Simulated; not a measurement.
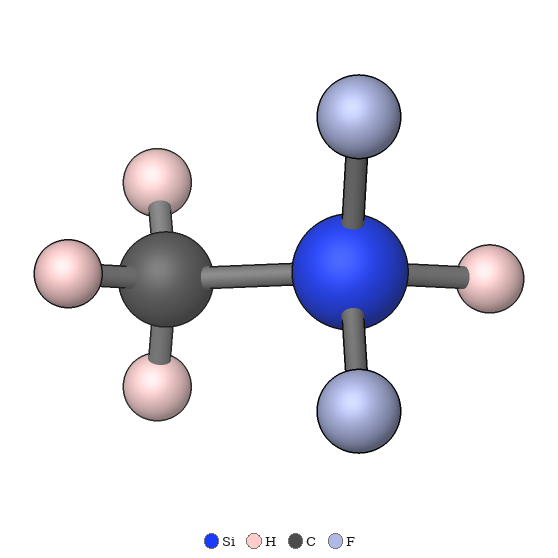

Rendered structure (ball-and-stick style).

The computed structure is the end point of a PBE0-D4/def2-TZVP optimisation.

> Count the atoms of each element.

CH₄F₂Si, 8 atoms: 1 carbon, 4 hydrogen, 2 fluorine and 1 silicon.

> Count the bonded pairs by element.

3 C–H, 2 F–Si, 1 Si–H, 1 C–Si. Sticks follow a distance rule.

> How many atoms are distinct by symmetry?

6: 1 Si, 1 H, 1 C, 2 H, 2 F, 1 H.

The parts below concern this one geometry. Atoms keep their numbers from picture to picture.

### Shape

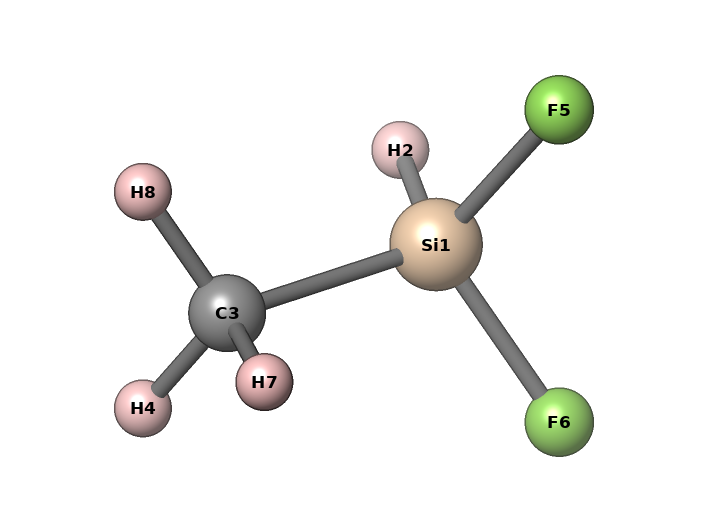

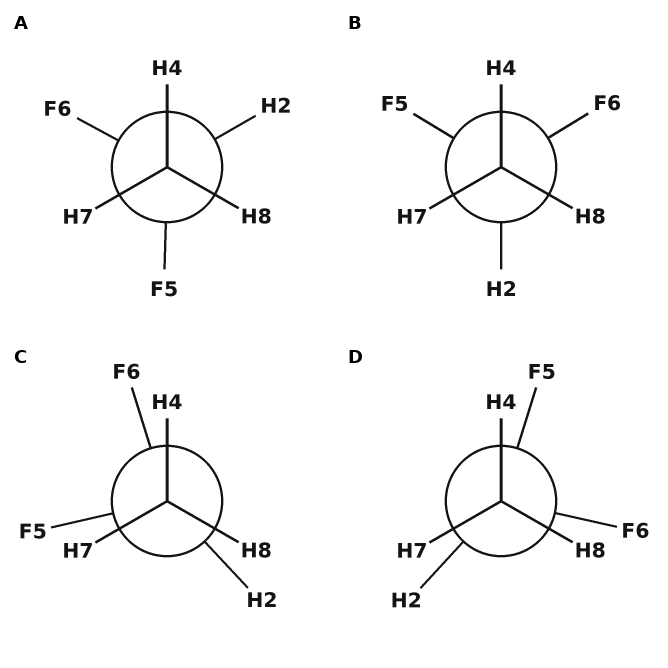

Atoms fade into the background with distance from the viewer. Bonds that would overlap in a projection are set slightly apart.

> Which Newman projection shows the view along C3–Si1, with C3 in front?

A. The torsion angle H4–C3–Si1–F5 is −179°, antiperiplanar (anti).

### Electronic properties

Level of theory: RKS PBE0-D4/def2-TZVPP.

> What is the HOMO energy (Kohn–Sham orbital)?

−9.38 eV.

> Estimate the dispersion correction.

−10.0 kJ/mol.

> Give the HOMO–LUMO gap at this level.

10.42 eV.

### Thermal motion

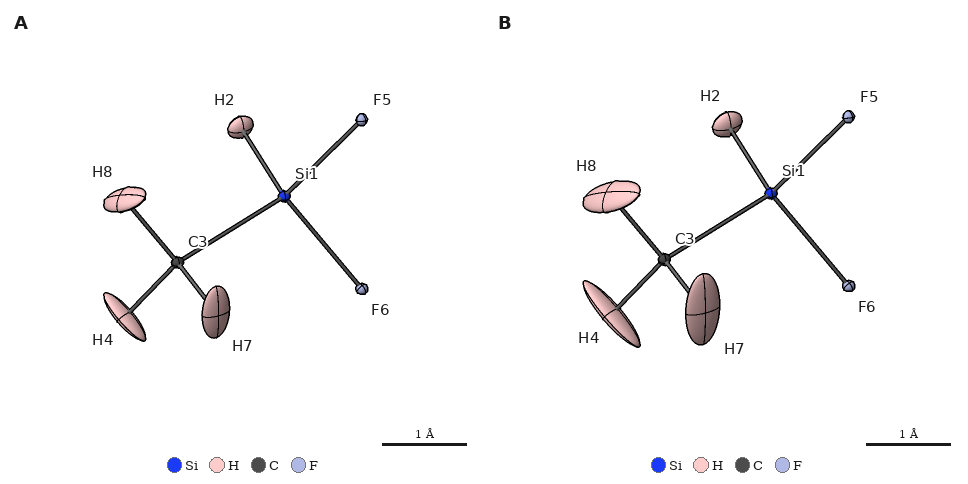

Displacement ellipsoids at the 50 % level, scaled by 0.7, from the internal vibrations of the free molecule (harmonic, no overall translation or rotation; no half-axis is drawn under 0.075 Å). Vibrations computed with RKS PBE0-D4/def2-TZVP. One panel is for 298 K, the other for 600 K.

> Which panel is for 600 K?

B.

> How much does the mean-square displacement of H7 grow, and why?

U_eq goes from 0.0538 to 0.0970 Å², a factor of 1.8. Modes below kT (417 cm⁻¹ at 600 K) grow about in proportion to T, and the lowest lies at 145 cm⁻¹; the mean-square amplitude of a mode is its zero-point value times coth(ħω/2kT), which comes close to 1 only above about 3kT.

### Dipole moment

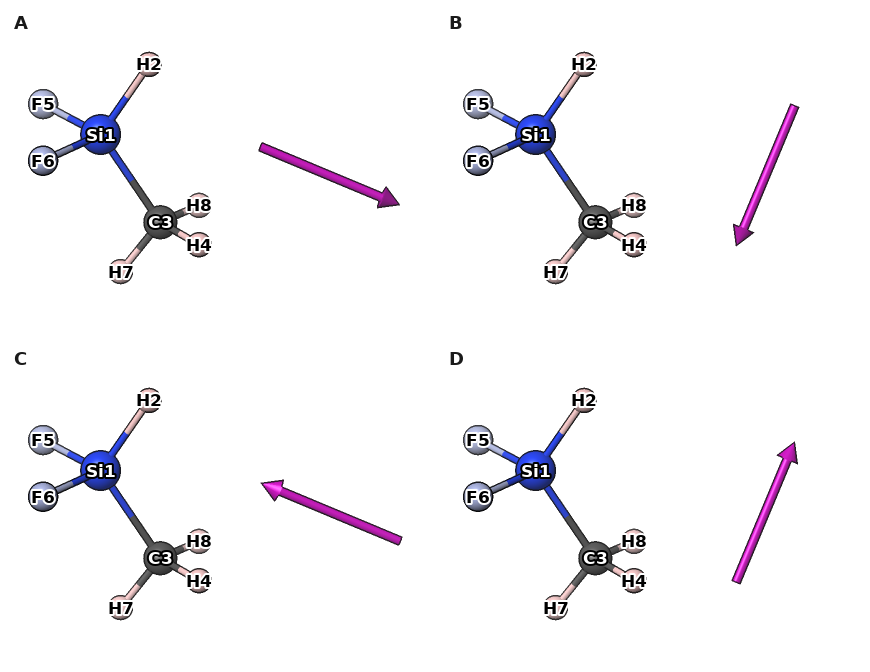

The same molecule four times, each with an arrow. Method: RKS PBE0-D4/def2-TZVP.

> Which arrow points along the dipole moment, from the negative to the positive end?

A. The dipole moment is 2.14 D; it points from the side of F5, F6 to the side of H4, H8 (the outermost atoms at the two ends).

Wall-clock times with 8 atoms in the input: PBE0-D4/def2-TZVPP, 1.2 s; PBE0-D4/def2-TZVP vibrational analysis, 37 s; PBE0-D4/def2-TZVP, 45 s. They ran on 2 threads of AMD EPYC 9R45. Launch command: `dft run in.yaml --threads 2 --pin off --events-out ev --progress --plain --max-ram 4352MiB`. The times give a sense of scale, and aren't a controlled comparison. The hosts were shared, so the times are rough. The program was a development build.
